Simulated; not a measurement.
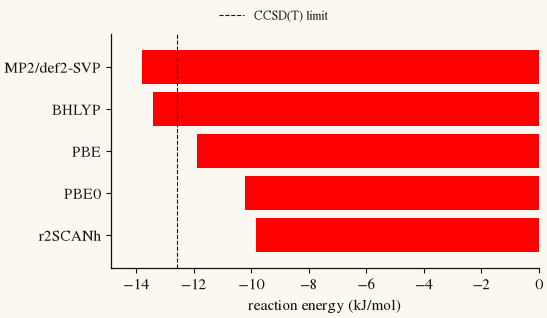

Electronic reaction energy of GaH₃O ([OH][GaH2]) + CH₅F₃Si₂ (C[SiH2][Si](F)(F)F) → GaSiH₂OF₃ ([OH][GaH][Si](F)(F)F) + CH₆Si (C[SiH3]) (SMILES in brackets) at several levels (functionals in def2-TZVPP unless a basis is named), isolated molecules at PBE0-D4 triple-zeta geometries, minima by their frequencies, no zero-point or thermal terms. The line is frozen-core CCSD(T) at the basis limit (MP2 extrapolated from triple and quadruple zeta, plus CCSD(T) less MP2 in a smaller set). The distance of MP2/def2-SVP to the limit includes basis error.

**What do zero-point energy and temperature add?**

Zero-point change 2.5 kJ/mol; at 298.15 K and 1 bar the CCSD(T) limit plus thermal terms gives an enthalpy of reaction of −9.7 and a free energy of −8.8 kJ/mol (harmonic PBE0-D4 modes, ideal gas).

**Which level comes closest to the line (CCSD(T) limit), and which misses most?**

Closest PBE (−11.9 kJ/mol), against −12.6 kJ/mol; farthest r2SCANh (−9.8 kJ/mol).

Known limits of this run: no scalar relativity up to krypton; outer-core shells are correlated without core-valence functions, which makes the correlated values less sure.
